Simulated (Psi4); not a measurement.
**CAM-B3LYP/6-31G(d) (spherical functions) run of C5H8O2 (acetylacetone (keto form))**

What is the vertical singlet–triplet gap of C5H8O2 (acetylacetone (keto form)) at CAM-B3LYP/6-31G* (spherical functions)? 

The calculation is run with Psi4 1.11.

1 further run of the same task is left out (set aside as unsound or not needed).

### Step 1. Starting point

C5H8O2: 15 atoms, total charge 0, spin state singlet. SMILES: `CC(=O)CC(C)=O`. The coordinates come from a PBE0-D4/def2-TZVP relaxation. This is one conformer, not always the lowest.

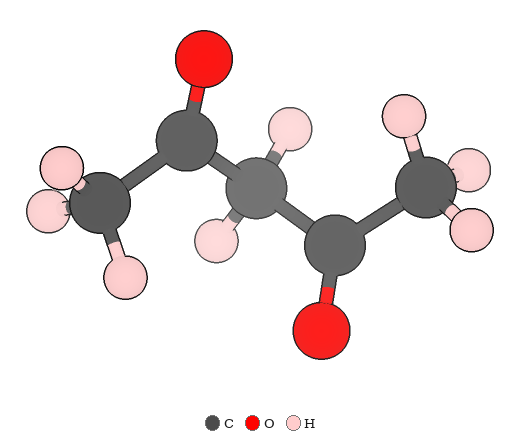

Viewed from a chosen angle; carbon dark grey, oxygen red, hydrogen pink.

### Step 2. The energy at CAM-B3LYP/6-31G(d) (spherical functions)

Input file c5h8o2.json:

```json
{
 "schema_name": "qcschema_input",
 "schema_version": 1,
 "molecule": {
  "schema_name": "qcschema_molecule",
  "schema_version": 2,
  "symbols": ["C", "C", "O", "C", "C", "C", "O", "H", "H", "H", "H", "H", "H", "H", "H"],
  "geometry": [-2.35609163, 2.65498962, -2.26281475, -0.08887382, 0.96702955, -2.10356753, 1.96212153, 1.54621171, -2.90413111, -0.48622653, -1.54396294, -0.75339601, 0.04807463, -1.09577659, 2.03935464, 2.73690924, -1.44613181, 2.85324078, -1.60913959, -0.42348762, 3.44816436, -1.82211172, 4.51068177, -2.96995027, -3.75318506, 1.80313887, -3.52734389, -3.2484959, 2.80386224, -0.40455257, -2.43572469, -2.18161322, -0.94110251, 0.83062912, -2.91550726, -1.54530464, 2.99478127, -0.78775123, 4.78425742, 3.99593927, -0.44134554, 1.55830596, 3.23139388, -3.45029975, 2.72882122],
  "molecular_charge": 0,
  "molecular_multiplicity": 1,
  "fix_symmetry": "c1",
  "fix_com": true,
  "fix_orientation": true
 },
 "driver": "energy",
 "model": {
  "method": "cam-b3lyp",
  "basis": "6-31G*"
 },
 "keywords": {
  "reference": "rks",
  "puream": true,
  "e_convergence": 1e-09,
  "d_convergence": 1e-08,
  "scf_type": "pk",
  "dft_radial_points": 99,
  "dft_spherical_points": 590
 }
}
```

On the command line:

```console
$ psi4 --qcschema c5h8o2.json -n 1 --memory 1600MB
```

stdout:

```text
[...]
  Running in c1 symmetry.
[...]
  Nuclear repulsion =  298.105905710035302
[...]
  Multiplicity = 1
[...]
  Nalpha       = 27
  Nbeta        = 27
[...]
    Number of basis functions: 114
[...]
   @RKS iter   1:  -345.28359216327613   -6.51041e-01   7.59101e-03 ADIIS/DIIS
[...]
   @RKS iter  14:  -345.61954933609269   -2.55795e-12   3.81064e-09 DIIS
[...]
    Orbital Energies [Eh]
    ---------------------
    Doubly Occupied:
       1A    -19.218155     2A    -19.218131     3A    -10.359941
       4A    -10.359876     5A    -10.268052     6A    -10.257031
       7A    -10.256996     8A     -1.138901     9A     -1.132256
      10A     -0.880798    11A     -0.837189    12A     -0.796461
      13A     -0.635859    14A     -0.602667    15A     -0.554373
      16A     -0.554048    17A     -0.539108    18A     -0.505235
      19A     -0.503412    20A     -0.501344    21A     -0.469914
      22A     -0.460087    23A     -0.441902    24A     -0.430152
      25A     -0.424563    26A     -0.326424    27A     -0.312130
[...]
  @RKS Final Energy:  -345.61954933609269
   => Energetics <=
    Nuclear Repulsion Energy =            298.1059057100353016
    One-Electron Energy =               -1060.0319657794002524
    Two-Electron Energy =                 450.6421006149761865
    DFT Exchange-Correlation Energy =     -34.3355898817039815
    Empirical Dispersion Energy =           0.0000000000000000
    VV10 Nonlocal Energy =                  0.0000000000000000
    Total Energy =                       -345.6195493360926889
[...]
 Multipole Moments:
 ------------------------------------------------------------------------------------
     Multipole            Electronic (a.u.)      Nuclear  (a.u.)        Total (a.u.)
 ------------------------------------------------------------------------------------
 L = 1.  Multiply by 2.5417464519 to convert [e a0] to [Debye]
 Dipole X            :         -1.9022858            1.7398330           -0.1624527
 Dipole Y            :         -6.0563542            5.5398456           -0.5165086
 Dipole Z            :         -2.9228998            2.6722995           -0.2506003
 Magnitude           :                                                    0.5966343
[...]
```

The result, in JSON:

```text
{
 "driver": "energy",
 "model": {
  "method": "cam-b3lyp",
  "basis": "6-31G*"
 },
 "success": true,
 "return_result": -345.6195493360927,
 "properties": {
  "calcinfo_nbasis": 114,
  "calcinfo_nmo": 114,
  "calcinfo_nalpha": 27,
  "calcinfo_nbeta": 27,
  "calcinfo_natom": 15,
  "nuclear_repulsion_energy": 298.1059057100353,
  "return_energy": -345.6195493360927,
  "scf_one_electron_energy": -1060.0319657794003,
  "scf_two_electron_energy": 450.6421006149762,
  "scf_xc_energy": -34.33558988170398,
  "scf_dipole_moment": [-0.16245272661408383, -0.5165086070967737, -0.250600253628674],
  "scf_total_energy": -345.6195493360927,
  "scf_iterations": 14
 }
}
```

Wall time 41 s (1 thread of Intel Xeon 6975P-C (Granite Rapids), shared host); peak memory 0.87 GiB.

### Step 3. The triplet: energy and forces at UCAM-B3LYP/6-31G(d) (spherical functions)

Input file job.in:

```
memory 1.6 GB

molecule {
  0 3
  C     -1.246790     1.404960    -1.197430
  C     -0.047030     0.511730    -1.113160
  O      1.038310     0.818220    -1.536800
  C     -0.257300    -0.817030    -0.398680
  C      0.025440    -0.579860     1.079180
  C      1.448310    -0.765260     1.509870
  O     -0.851520    -0.224100     1.824690
  H     -0.964220     2.386950    -1.571630
  H     -1.986100     0.954180    -1.866590
  H     -1.719030     1.483740    -0.214080
  H     -1.288930    -1.154460    -0.498010
  H      0.439550    -1.542820    -0.817740
  H      1.584770    -0.416860     2.531720
  H      2.114560    -0.233550     0.824620
  H      1.709980    -1.825820     1.444030
  units angstrom
  symmetry c1
  no_reorient
  no_com
}

set globals {
  basis                6-31G*
  reference            uks
  puream               true
  e_convergence        1e-09
  d_convergence        1e-08
  scf_type             pk
  dft_radial_points    99
  dft_spherical_points 590
  maxiter              100
}

E = gradient('cam-b3lyp')
```

On the command line:

```console
$ psi4 -i job.in -o job.out -n 1
```

job.out:

```text
[...]
  Running in c1 symmetry.
[...]
  Nuclear repulsion =  298.105905460789245
[...]
  Multiplicity = 3
[...]
  Nalpha       = 28
  Nbeta        = 26
[...]
    Number of basis functions: 114
[...]
   @UKS iter   1:  -345.20463232960009   -5.72082e-01   6.38825e-03 DIIS/ADIIS
[...]
   @UKS iter  19:  -345.46198703190527   -3.58114e-12   7.01143e-09 DIIS
[...]
   @S^2 Observed:                2.009801353E+00
[...]
    Orbital Energies [Eh]
    ---------------------
    Alpha Occupied:
       1A    -19.246456     2A    -19.246420     3A    -10.333735
       4A    -10.333690     5A    -10.293594     6A    -10.263704
       7A    -10.263687     8A     -1.162377     9A     -1.156929
      10A     -0.888579    11A     -0.838335    12A     -0.800005
      13A     -0.647844    14A     -0.613764    15A     -0.567531
      16A     -0.562513    17A     -0.552858    18A     -0.521705
      19A     -0.511686    20A     -0.503683    21A     -0.480231
      22A     -0.464560    23A     -0.454754    24A     -0.449388
      25A     -0.447746    26A     -0.360231    27A     -0.353682
      28A     -0.155727
    Alpha Virtual:
[...]
  @UKS Final Energy:  -345.46198703190527
   => Energetics <=
    Nuclear Repulsion Energy =            298.1059054607892449
    One-Electron Energy =               -1059.7344343206405028
    Two-Electron Energy =                 450.4858105265256540
    DFT Exchange-Correlation Energy =     -34.3192686985796414
    Empirical Dispersion Energy =           0.0000000000000000
    VV10 Nonlocal Energy =                  0.0000000000000000
    Total Energy =                       -345.4619870319052666
[...]
 Multipole Moments:
 ------------------------------------------------------------------------------------
     Multipole            Electronic (a.u.)      Nuclear  (a.u.)        Total (a.u.)
 ------------------------------------------------------------------------------------
 L = 1.  Multiply by 2.5417464519 to convert [e a0] to [Debye]
 Dipole X            :         -1.8726885            1.7398330           -0.1328554
 Dipole Y            :         -5.9626918            5.5398455           -0.4228462
 Dipole Z            :         -2.8779529            2.6722995           -0.2056534
 Magnitude           :                                                    0.4886132
[...]
  -Total Gradient:
     Atom            X                  Y                   Z
    ------   -----------------  -----------------  -----------------
       1        0.006386077874    -0.001338514113    -0.004949936849
       2        0.051683234349     0.014151780198    -0.033659519916
       3       -0.060901522835    -0.011103988069     0.021711157967
       4        0.002789833586     0.008839819874     0.004323600860
       5       -0.045073418639     0.006861246526     0.043873958150
       6       -0.007208918997    -0.001232643694     0.003666668005
       7        0.051598396212    -0.018429157598    -0.036059591780
       8        0.000262866701    -0.001602112531    -0.000497310140
       9        0.002126762467    -0.000471273460     0.002348892591
      10        0.000810454759    -0.003213665949    -0.001063886898
      11        0.004437981513     0.001405961039     0.005344386455
      12       -0.001880225228     0.006674672951    -0.001408334062
[...]
```

It took 97 s on 1 thread of Intel Xeon 6975P-C (Granite Rapids), shared host; peak memory 0.88 GiB.

### Step 4. Results

Level: CAM-B3LYP/6-31G* (spherical functions).

```
                                        quantity          value
                           singlet: total energy  -345.61955 Eh
                          singlet: dipole moment         1.52 D
                            singlet: HOMO energy       -8.49 eV
                            singlet: LUMO energy        0.34 eV
                          singlet: HOMO–LUMO gap        8.83 eV
                           triplet: total energy  -345.46199 Eh
                          triplet: dipole moment         1.24 D
     triplet: HOMO energy (highest over α and β)       -4.24 eV
      triplet: LUMO energy (lowest over α and β)       -3.99 eV
                                   triplet: ⟨S²⟩          2.010
               triplet: largest force on an atom     3.373 eV/Å
vertical energy of the triplet above the singlet       4.287 eV
```

At this shape the triplet lies 4.29 eV (414 kJ/mol) above the singlet.
